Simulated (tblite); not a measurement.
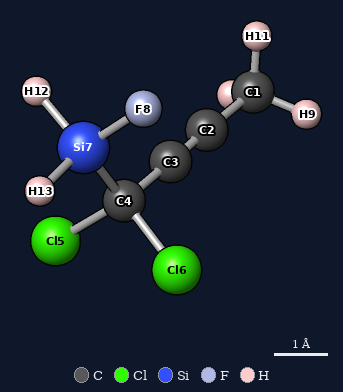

Starting structure of C4H5Cl2FSi. Style: ball-and-stick. Shown from a free direction.

These are results of tblite, GFN2-xTB geometry optimisation, gas phase, not measurements.

```xyz
13

C     2.8307   -0.1473    0.5978
C     1.4208   -0.2745    0.1720
C     0.2879   -0.4003   -0.1574
C    -1.1246   -0.5418   -0.5919
Cl   -1.1356   -0.6307   -2.3700
Cl   -1.7226   -2.1156    0.0517
Si   -2.2776    0.8051   -0.0553
F    -2.2898    0.9459    1.5550
H     3.1411   -1.0125    1.1919
H     3.4777   -0.0713   -0.2665
H     2.9579    0.7516    1.2067
H    -1.8833    2.1260   -0.6017
H    -3.6870    0.5659   -0.4867
```

Predict the outcome.

Answer. Over 47 geometry steps the energy falls by 4.98 kcal/mol. H13 moves most after the best rigid fit: 0.15 Å. By element the largest moves are H 0.15 Å, F 0.11 Å, Si 0.06 Å, C 0.06 Å, Cl 0.04 Å. Some distances before and after: C4–Si7 1.852 → 1.928 Å, C3–C4 1.485 → 1.428 Å, Si7–H13 1.493 → 1.447 Å, C1–C2 1.478 → 1.442 Å. Bond angles that change, for instance: H12–Si7–H13 106.7° → 119.1°, C4–Si7–F8 110.9° → 106.2°, C4–Si7–H13 112.8° → 108.4°. Cost: 0.32 s on 1 thread of Arm Neoverse V2, on a shared host.

Final geometry:

```xyz
13

C     2.7765   -0.1335    0.6052
C     1.4115   -0.2966    0.1684
C     0.2679   -0.4024   -0.1841
C    -1.0876   -0.5538   -0.6056
Cl   -1.1384   -0.6409   -2.4099
Cl   -1.7438   -2.1058    0.0382
Si   -2.2810    0.8636   -0.0723
F    -2.1789    0.9559    1.5268
H     3.0799   -0.9951    1.1988
H     3.4336   -0.0504   -0.2599
H     2.8684    0.7671    1.2116
H    -1.7773    2.1262   -0.5778
H    -3.6351    0.4663   -0.3939
```

After the run, drawn alike:

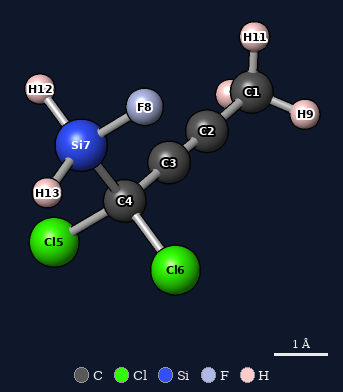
